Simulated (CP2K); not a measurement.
**GFN1-xTB run of CH6FNSi (SMILES NC(F)[SiH3])**

Aim: the vertical ionisation energy of CH6FNSi at GFN1-xTB, from 2 runs. 

The calculation is run with CP2K 2026.2.

3 further runs of the same task are left out: 1 that didn't finish, 2 set aside as unsound or not needed.

### 1 The molecule

CH6FNSi: 10 atoms, total charge 0, spin state singlet. As SMILES, `NC(F)[SiH3]`. The coordinates come from a PBE0-D4/def2-TZVP relaxation. This is one conformer, not always the lowest.

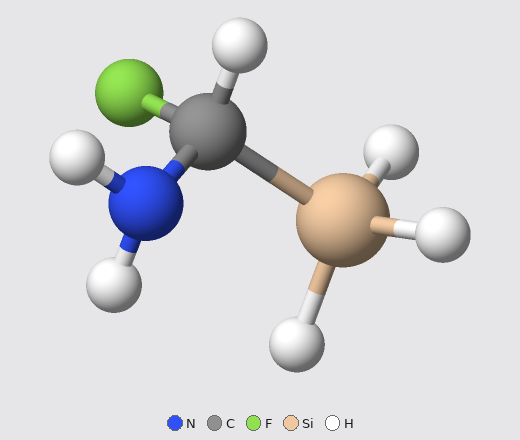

The structure, seen from a chosen angle (nitrogen blue, carbon grey, fluorine green, silicon light orange, hydrogen white).

### 2 A single-point energy at GFN1-xTB

The input, gas.inp:

```
&GLOBAL
   PROJECT_NAME gas
   RUN_TYPE ENERGY
   PRINT_LEVEL MEDIUM
&END
&FORCE_EVAL
   METHOD Quickstep
   &DFT
      # Quickstep
      &QS
         METHOD XTB
         EPS_DEFAULT 1.0E-10
         &XTB
            GFN_TYPE 1
            CHECK_ATOMIC_CHARGES F
         &END
      &END
      &POISSON
         PERIODIC NONE
         POISSON_SOLVER ANALYTIC
      &END
      &SCF
         SCF_GUESS ATOMIC
         EPS_SCF 1.0E-07
         MAX_SCF 30
         &OT
            MINIMIZER DIIS
            PRECONDITIONER FULL_ALL
         &END
         &OUTER_SCF
            EPS_SCF 1.0E-07
            MAX_SCF 8
         &END
      &END
      &PRINT
         &MOMENTS
            PERIODIC F
            REFERENCE COM
            MAX_MOMENT 1
         &END
         &MO_CUBES
            NLUMO 3
            NHOMO -1
            WRITE_CUBE F
         &END
         &HIRSHFELD OFF
         &END
      &END
   &END
   &SUBSYS
      &CELL
         ABC 18.6 19.8 19.4
         PERIODIC NONE
      &END
      &COORD
         SCALED T
         N    0.46199462   0.55381313   0.44217784
         C    0.52461828   0.52211111   0.46632216
         F    0.57054839   0.49992424   0.41214691
         Si   0.50246774   0.44540909   0.52168299
         H    0.42945161   0.52280303   0.41503351
         H    0.47144086   0.59660606   0.41521907
         H    0.55662903   0.55886364   0.49522423
         H    0.44946774   0.40339394   0.48348196
         H    0.47050000   0.46820707   0.58785309
         H    0.56863441   0.40572727   0.53520876
      &END
   &END
&END
```

Started as:

```bash
$ OMP_NUM_THREADS=1 cp2k.psmp gas.inp > gas.out
```

Standard output:

```text
CP2K| version string:                                       CP2K version 2026.2
[...]
 GLOBAL| Method name                                                        CP2K
[...]
 GLOBAL| Run type                                                         ENERGY
[...]
                             - Atoms:                                         10
[...]
                             - Spherical basis functions:                     33
[...]
 Number of electrons:                                                         26
[...]
     1 OT DIIS     0.15E+00    0.0     0.05804179       -15.4750077591 -1.55E+01
[...]
    11 OT DIIS     0.15E+00    0.0     0.00000004       -15.5472216765 -1.62E-12
  *** SCF run converged in    11 steps ***
[...]
 TB_DIPOLE| Moment [Debye]         -1.38209337       0.69942483       0.84136667
 TB_DIPOLE| Derivative [a.u.]       0.00000000       0.00000000       0.00000000
[...]
 ENERGY| Total FORCE_EVAL ( QS ) energy [hartree]            -15.547221676489333
[...]
```

Wall time 1.3 s (1 thread of Intel Xeon at 2.70GHz, shared host); peak memory 0.2 GiB.

### 3 The doublet cation at the same level

The input, calc.inp:

```
&GLOBAL
    PROJECT calc
    RUN_TYPE ENERGY
    PRINT_LEVEL MEDIUM
&END GLOBAL

&FORCE_EVAL
    METHOD QUICKSTEP
    &DFT
        CHARGE 1
        MULTIPLICITY 2
        LSD T
        &QS
            METHOD XTB
            EPS_DEFAULT 1.0E-10
            &XTB
                GFN_TYPE 1
                CHECK_ATOMIC_CHARGES F
            &END XTB
        &END QS
        &POISSON
            PERIODIC NONE
            POISSON_SOLVER ANALYTIC
        &END POISSON
        &SCF
            SCF_GUESS ATOMIC
            EPS_SCF 1.0E-07
            MAX_SCF 30
            &OT ON
                MINIMIZER DIIS
                PRECONDITIONER FULL_ALL
            &END OT
            &OUTER_SCF
                EPS_SCF 1.0E-07
                MAX_SCF 8
            &END OUTER_SCF
        &END SCF
        &PRINT
            &MOMENTS
                PERIODIC F
                REFERENCE COM
                MAX_MOMENT 1
            &END MOMENTS
            &MO_CUBES
                NLUMO 3
                NHOMO -1
                WRITE_CUBE F
            &END MO_CUBES
            &HIRSHFELD OFF
            &END HIRSHFELD
        &END PRINT
    &END DFT
    &SUBSYS
        &CELL
            ABC [angstrom] 18.6 19.8 19.4
            PERIODIC NONE
        &END CELL
        &COORD
            SCALED T
            N    0.46199462   0.55381313   0.44217784
            C    0.52461828   0.52211111   0.46632216
            F    0.57054839   0.49992424   0.41214691
            Si   0.50246774   0.44540909   0.52168299
            H    0.42945161   0.52280303   0.41503351
            H    0.47144086   0.59660606   0.41521907
            H    0.55662903   0.55886364   0.49522423
            H    0.44946774   0.40339394   0.48348196
            H    0.47050000   0.46820707   0.58785309
            H    0.56863441   0.40572727   0.53520876
        &END COORD
    &END SUBSYS
&END FORCE_EVAL
```

Started as:

```bash
$ OMP_NUM_THREADS=1 cp2k.psmp -i calc.inp > calc.out 2>&1
```

Standard output:

```text
CP2K| version string:                                       CP2K version 2026.2
[...]
 GLOBAL| Method name                                                        CP2K
[...]
 GLOBAL| Run type                                                         ENERGY
[...]
                             - Atoms:                                         10
[...]
                             - Spherical basis functions:                     33
[...]
 Number of electrons:                                                         13
[...]
     1 OT DIIS     0.15E+00    0.1     0.06068568       -14.8201885641 -1.48E+01
[...]
     6 OT DIIS     0.15E+00    0.0     0.00000009       -15.0029743320 -2.36E-11
  *** SCF run converged in     6 steps ***
[...]
 TB_DIPOLE| Moment [Debye]         -2.21754752       0.89002793       1.43377523
 TB_DIPOLE| Derivative [a.u.]       0.00000000       0.00000000       0.00000000
[...]
 ENERGY| Total FORCE_EVAL ( QS ) energy [hartree]            -15.002974332020832
[...]
```

Run time: 2.4 s. Hardware: 1 thread of Intel Xeon at 2.70GHz, shared host; peak memory 0.2 GiB.

### 4 What came out

At GFN1-xTB:

| quantity | value |
| --- | --- |
| singlet CH6FNSi: total energy | -15.54722 Eh |
| singlet CH6FNSi: dipole moment (from atomic charges alone) | 1.76 D |
| singlet CH6FNSi: HOMO energy | -11.61 eV |
| singlet CH6FNSi: dispersion energy | -7.13 kJ/mol |
| doublet cation: total energy | -15.00297 Eh |
| doublet cation: HOMO energy (highest over α and β) | -18.00 eV |
| doublet cation: dispersion energy | -7.13 kJ/mol |
| vertical ionisation energy (to the doublet cation) | 14.810 eV |

What this shows: Removing an electron at fixed nuclei costs 14.81 eV (342 kcal/mol). xTB total energies overstate such differences by several eV unless an empirical shift is taken off; none is applied here. The dipole (singlet CH6FNSi) comes from point charges on the atoms alone, without atomic dipoles, so it is partial.
